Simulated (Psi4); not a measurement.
# revPBE/aug-cc-pVDZ run of CH2ClN (SMILES [H]/N=C/Cl)

Aim: the energy change on altering one bond length of CH2ClN at revPBE/aug-cc-pVDZ, from 2 runs. 

Program for the calculation: Psi4 1.11.

2 further runs of the same task are left out: 2 set aside as unsound or not needed.

## Step 1: The system as given

CH2ClN has 5 atoms, charge 0, and is taken as a singlet. As SMILES, `[H]/N=C/Cl`. Geometry: relaxed at PBE0-D4/def2-TZVP.

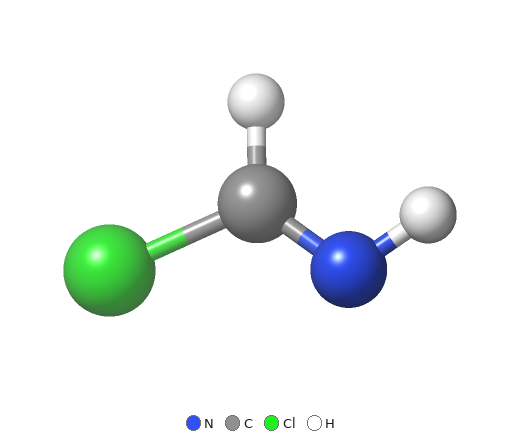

Viewed from a chosen angle; nitrogen blue, carbon grey, chlorine green, hydrogen white.

## Step 2: The energy at revPBE/aug-cc-pVDZ

File calc.py:

```python
import psi4

psi4.set_memory(1600000000)
psi4.set_num_threads(1)
psi4.set_output_file('output.dat', False)

geom = psi4.geometry("""
N
C 1 1.24737
Cl 2 1.729185 1 120.99915
H 1 1.018888 2 110.46376 3 -179.99394
H 2 1.090826 1 127.98924 4 0.00376
symmetry c1
no_reorient
no_com
""")

psi4.set_options({
    'puream': True,
    'e_convergence': 1e-09,
    'd_convergence': 1e-08,
    'scf_type': 'pk',
    'dft_radial_points': 99,
    'dft_spherical_points': 590,
})

energy_value, wavefunction = psi4.energy('revpbe/aug-cc-pVDZ', molecule=geom, return_wfn=True)
psi4.oeprop(wavefunction, 'LOWDIN_CHARGES', 'WIBERG_LOWDIN_INDICES', 'QUADRUPOLE')
print('E =', round(energy_value, 9))
```

Run with:

```console
python calc.py
```

output.dat:

```text
[...]
  Running in c1 symmetry.
[...]
  Nuclear repulsion =   89.884991498658053
[...]
  Multiplicity = 1
[...]
  Nalpha       = 16
  Nbeta        = 16
[...]
    Number of basis functions: 91
[...]
   @RKS iter   1:  -553.70806789934170    1.55742e-01   1.03035e-02 ADIIS/DIIS
[...]
   @RKS iter  13:  -554.15316247827354   -9.09495e-13   3.38809e-09 DIIS
[...]
    Orbital Energies [Eh]
    ---------------------
    Doubly Occupied:
       1A   -100.710683     2A    -14.027191     3A    -10.015189
       4A     -9.198608     5A     -7.017033     6A     -7.007107
       7A     -7.005450     8A     -0.879130     9A     -0.780634
      10A     -0.556573    11A     -0.493850    12A     -0.407842
      13A     -0.362872    14A     -0.287582    15A     -0.275113
      16A     -0.259436
[...]
  @RKS Final Energy:  -554.15316247827354
   => Energetics <=
    Nuclear Repulsion Energy =             89.8849914986580529
    One-Electron Energy =                -940.0873190579028460
    Two-Electron Energy =                 337.2285423525855776
    DFT Exchange-Correlation Energy =     -41.1793772716143138
    Empirical Dispersion Energy =           0.0000000000000000
    VV10 Nonlocal Energy =                  0.0000000000000000
    Total Energy =                       -554.1531624782735435
[...]
 Multipole Moments:
 ------------------------------------------------------------------------------------
     Multipole            Electronic (a.u.)      Nuclear  (a.u.)        Total (a.u.)
 ------------------------------------------------------------------------------------
 L = 1.  Multiply by 2.5417464519 to convert [e a0] to [Debye]
 Dipole X            :         -0.0000670            0.0001249            0.0000579
 Dipole Y            :         -2.9028512            3.8171172            0.9142660
 Dipole Z            :          2.1204804           -1.8789408            0.2415396
 Magnitude           :                                                    0.9456341
 L = 2.  Multiply by 1.3450342976 to convert [e a0^2] to [Debye ang]
 Quadrupole XX       :        -18.8222834            0.0000000          -18.8222834
 Quadrupole XY       :         -0.0006259            0.0008185            0.0001927
[...]
```

Standard output:

```text
Memory set to   1.490 GiB by Python driver.
  Threads set to 1 by Python driver.
E = -554.153162478
```

Run time: 15 s. Hardware: 1 thread of AMD EPYC 9R45 (Zen 5), shared host; peak memory 0.81 GiB.

## Step 3: The distorted shape: energy and forces at revPBE/aug-cc-pVDZ

File input.json:

```json
{
  "schema_name": "qcschema_input",
  "schema_version": 1,
  "molecule": {
    "schema_name": "qcschema_molecule",
    "schema_version": 2,
    "symbols": ["N", "C", "Cl", "H", "H"],
    "geometry": [-1.24333397, -1.28049165, -0.36785598, 0.63826634, -0.04347693, 0.32907502, 3.04237591, -1.45415748, 2.03436387, -2.64675041, 0.01209425, -1.49137186, 1.03586471, 1.95282975, 0.00366418],
    "molecular_charge": 0,
    "molecular_multiplicity": 1,
    "fix_symmetry": "c1",
    "fix_com": true,
    "fix_orientation": true
  },
  "driver": "gradient",
  "model": {
    "method": "revpbe",
    "basis": "aug-cc-pVDZ"
  },
  "keywords": {
    "puream": true,
    "e_convergence": 1e-09,
    "d_convergence": 1e-08,
    "scf_type": "pk",
    "dft_radial_points": 99,
    "dft_spherical_points": 590,
    "scf_properties": ["MAYER_INDICES", "LOWDIN_CHARGES", "MULLIKEN_CHARGES"]
  }
}
```

Run with:

```console
psi4 --qcschema input.json -n 1 --memory 1600MB
```

stdout, shortened:

```text
[...]
  Running in c1 symmetry.
[...]
  Nuclear repulsion =   89.201770544974821
[...]
  Multiplicity = 1
[...]
  Nalpha       = 16
  Nbeta        = 16
[...]
    Number of basis functions: 91
[...]
   @RKS iter   1:  -553.72524603581417    1.01122e-01   9.90540e-03 ADIIS/DIIS
[...]
   @RKS iter  13:  -554.14278512860869   -3.06954e-12   5.30121e-09 DIIS
[...]
  @RKS Final Energy:  -554.14278512860869
   => Energetics <=
    Nuclear Repulsion Energy =             89.2017705449748206
    One-Electron Energy =                -938.7864486639390407
    Two-Electron Energy =                 336.5665312519194572
    DFT Exchange-Correlation Energy =     -41.1246382615638666
    Empirical Dispersion Energy =           0.0000000000000000
    VV10 Nonlocal Energy =                  0.0000000000000000
    Total Energy =                       -554.1427851286086934
[...]
 Multipole Moments:
 ------------------------------------------------------------------------------------
     Multipole            Electronic (a.u.)      Nuclear  (a.u.)        Total (a.u.)
 ------------------------------------------------------------------------------------
 L = 1.  Multiply by 2.5417464519 to convert [e a0] to [Debye]
 Dipole X            :        -45.3797569           45.2357650           -0.1439919
 Dipole Y            :         32.8555075          -31.9800563            0.8754512
 Dipole Z            :        -32.8136073           32.4959364           -0.3176709
 Magnitude           :                                                    0.9423712
[...]
  Mulliken Charges: (a.u.)
   Center  Symbol    Alpha    Beta     Spin     Total
       1     N     3.72717  3.72717  0.00000 -0.45434
       2     C     2.73686  2.73686  0.00000  0.52629
       3    CL     8.55038  8.55038  0.00000 -0.10076
[...]
  -Total Gradient:
     Atom            X                  Y                   Z
    ------   -----------------  -----------------  -----------------
       1        0.073567879402    -0.013300673743     0.044058416865
       2       -0.011876301666    -0.022908715367    -0.000281505209
       3       -0.012984811747     0.008387345243    -0.009422848348
       4       -0.045523130311     0.037423480809    -0.035220746635
       5       -0.003180696167    -0.009602315798     0.000868536604
[...]
```

The result, in JSON:

```text
{
 "driver": "gradient",
 "model": {
  "method": "revpbe",
  "basis": "aug-cc-pVDZ"
 },
 "success": true,
 "return_result": [0.07356787940176598, -0.01330067374251065, 0.044058416864668555, -0.011876301665987438, -0.02290871536732908, -0.0002815052088681602, -0.012984811747289715, 0.008387345243034486, -0.009422848348150284, -0.045523130311463295, 0.03742348080903915, -0.035220746635387185, -0.003180696166584361, -0.009602315797800465, 0.0008685366040824781],
 "properties": {
  "calcinfo_nbasis": 91,
  "calcinfo_nmo": 91,
  "calcinfo_nalpha": 16,
  "calcinfo_nbeta": 16,
  "calcinfo_natom": 5,
  "nuclear_repulsion_energy": 89.20177054497482,
  "return_energy": -554.1427851286087,
  "return_gradient": [0.07356787940176598, -0.01330067374251065, 0.044058416864668555, -0.011876301665987438, -0.02290871536732908, -0.0002815052088681602, -0.012984811747289715, 0.008387345243034486, -0.009422848348150284, -0.045523130311463295, 0.03742348080903915, -0.035220746635387185, -0.003180696166584361, -0.009602315797800465, 0.0008685366040824781],
  "scf_one_electron_energy": -938.786448663939,
  "scf_two_electron_energy": 336.56653125191946,
  "scf_xc_energy": -41.12463826156387,
  "scf_dipole_moment": [-0.14399192569239716, 0.8754512479745316, -0.31767093387410483],
  "scf_total_energy": -554.1427851286087,
  "scf_total_gradient": [0.07356787940176598, -0.01330067374251065, 0.044058416864668555, -0.011876301665987438, -0.02290871536732908, -0.0002815052088681602, -0.012984811747289715, 0.008387345243034486, -0.009422848348150284, -0.045523130311463295, 0.03742348080903915, -0.035220746635387185, -0.003180696166584361, -0.009602315797800465, 0.0008685366040824781],
  "scf_iterations": 13
 }
}
```

It took 21 s on 1 thread of AMD EPYC 9R45 (Zen 5), shared host; peak memory 0.79 GiB.

## Step 4: Results

At revPBE/aug-cc-pVDZ:

| quantity | value |
| --- | --- |
| first shape: total energy | -554.15316 Eh |
| first shape: dipole moment | 2.40 D |
| first shape: HOMO energy | -7.06 eV |
| first shape: LUMO energy | -1.86 eV |
| first shape: HOMO–LUMO gap | 5.20 eV |
| distorted shape: total energy | -554.14279 Eh |
| distorted shape: dipole moment | 2.40 D |
| distorted shape: HOMO energy | -7.03 eV |
| distorted shape: LUMO energy | -1.81 eV |
| distorted shape: HOMO–LUMO gap | 5.23 eV |
| distorted shape: largest force on an atom | 4.462 eV/Å |
| energy change with the N1–H4 bond stretched from 1.019 to 1.172 Å | 0.282 eV |

What this shows: With the N1–H4 bond stretched from 1.019 to 1.172 Å the energy rises by 0.28 eV (27.2 kJ/mol). The first shape isn't relaxed at this level, so the change isn't measured from a minimum.
